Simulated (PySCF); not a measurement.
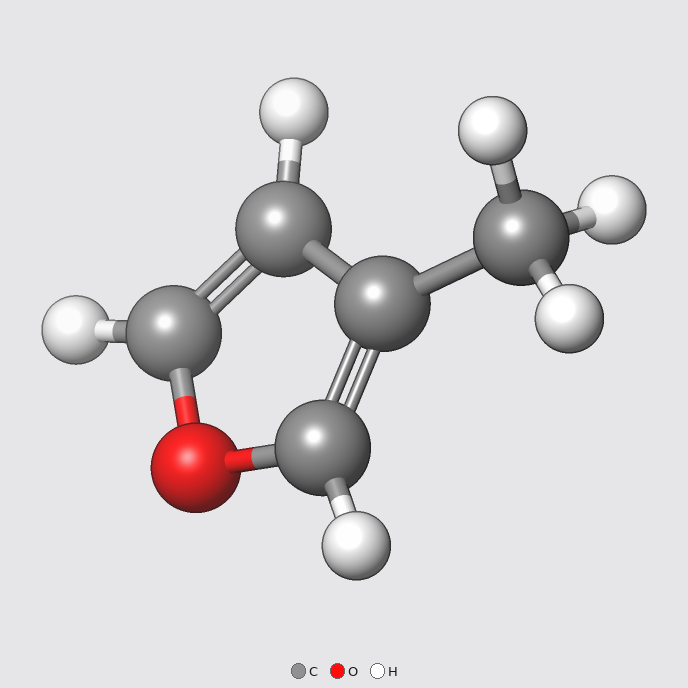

The computed structure is the end point of a PBE0-D3(BJ)/def2-TZVP optimisation. No frequency run is at hand to confirm it as a minimum. Program: PySCF 2.14.0.

Compare HOMO–LUMO gap (eV), dipole (D), HOMO energy (eV) at these levels: B97-2/pcSseg-2; KT3/pcSseg-2; PBE0/pcSseg-2; WP04/pcSseg-2 in chloroform (IEF-PCM); ωB97X-D/pcSseg-2; ωB97X-D/pcSseg-2 in chloroform (IEF-PCM).

```
                                   level  HOMO–LUMO gap (eV)  dipole (D)  HOMO energy (eV)
                          B97-2/pcSseg-2                6.56        0.93             −6.25
                            KT3/pcSseg-2                4.89        0.87             −5.45
                           PBE0/pcSseg-2                6.86        0.94             −6.50
   WP04/pcSseg-2 in chloroform (IEF-PCM)                5.82        1.30             −7.60
                        ωB97X-D/pcSseg-2               10.46        0.95             −8.30
ωB97X-D/pcSseg-2 in chloroform (IEF-PCM)               10.46        1.17             −8.32
```

Run times: 6 timed runs behind this (inputs of 12 atoms) took 24 to 42 s of wall time each (median 29 s), on one thread of AMD EPYC 9R45. Of these: WP04/pcSseg-2 NMR shielding, 24 s; KT3/pcSseg-2 NMR shielding, 42 s. This isn't a like-for-like benchmark. The hosts were shared with other jobs.
